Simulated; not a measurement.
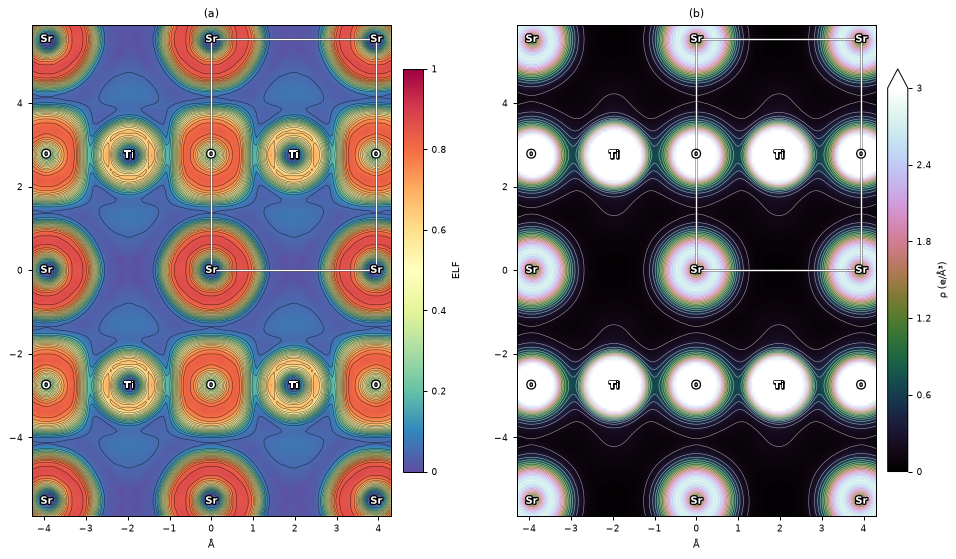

The picture shows: SrTiO3. (a) electron localisation function; (b) valence electron density on the (11̄0) plane of the conventional cell.

Space group P4/mmm; started from the cubic perovskite prototype, which need not be the ambient phase; changed on purpose from its base cell (uniaxial z strain +1.0%).

Computed with DFT, r2SCAN with spin-orbit coupling, plane waves, PAW.

In a PAW calculation such maps are meaningful between the atoms, not at the nuclei.

> Interpret the plot.

The section cuts through Sr, Ti and O sites.
Ti–O (1.97 Å): ρ is about 0.67 e/Å³ halfway; the ELF peaks at about 0.85 in the valence shell of O, 0.6 Å from its nucleus, and is about 0.20 at the midpoint; no localised pair shows between them.
Sr–O (2.76 Å): ρ is about 0.14 e/Å³ halfway; the ELF is about 0.05 at the midpoint; a closed-shell, largely ionic contact.
Between the atoms the lowest density in this plane is 0.03 e/Å³.
The features right at Sr and Ti lie inside the PAW spheres, where the map follows smoothed inner orbitals and isn't to be read closely.

> Does the calculation make it a metal, or give it a gap?

It is gapped, with a Kohn–Sham gap of 2.2 eV on the k-point mesh, an upper bound to the gap of this method.

The run behind this (5 atoms in its input) took 13 s of wall time on one NVIDIA H100 GPU, with 2 threads of AMD EPYC 7R13 (Zen 3). The host was shared, and the program was a development build.
